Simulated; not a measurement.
# BN on PtSe₂: where the band edges lie

One sheet of BN on one of PtSe₂, 9 cells of the first on 4 of the second, each strained by 0.38 %. The atoms are relaxed. Colours show on which sheet each state lies. Wave vectors are those of the upper sheet's zone, so the lower sheet's bands appear as copies of varying weight. Taken from a PBE calculation by the program (a plane-wave cutoff of 420 eV and 6 × 6 × 1 k-points). Zero is the highest filled state on the path.

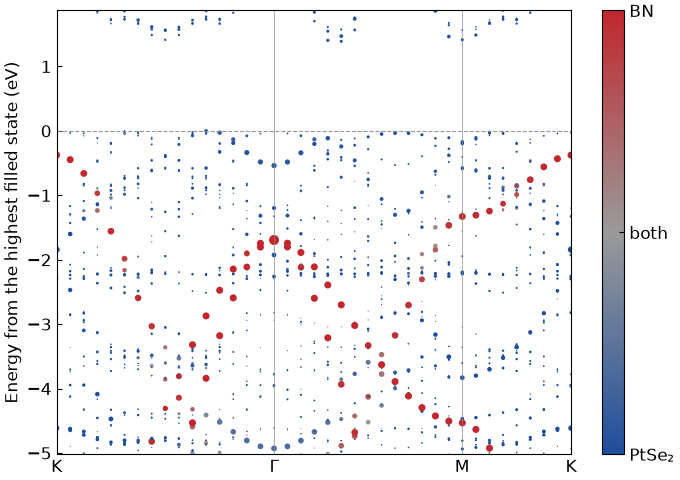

The highest filled state on the path and the lowest empty one both lie mostly on PtSe₂. The gap between them is 1.39 eV, which PBE as a rule makes too small. With both edges on PtSe₂, the line-up is of type I. The functional's gap error differs between the two materials, which can move close edges past each other. The run has no spin–orbit coupling, which matters for Pt.

Run time: 2.6 min on 8 threads of Arm Neoverse V2, shared host (SCF, states at listed k-points, fields at the nuclei and DOS, PBE, B9Pt4Se8N9, 30 atoms, k-mesh 6×6×1, cutoff 420 eV).
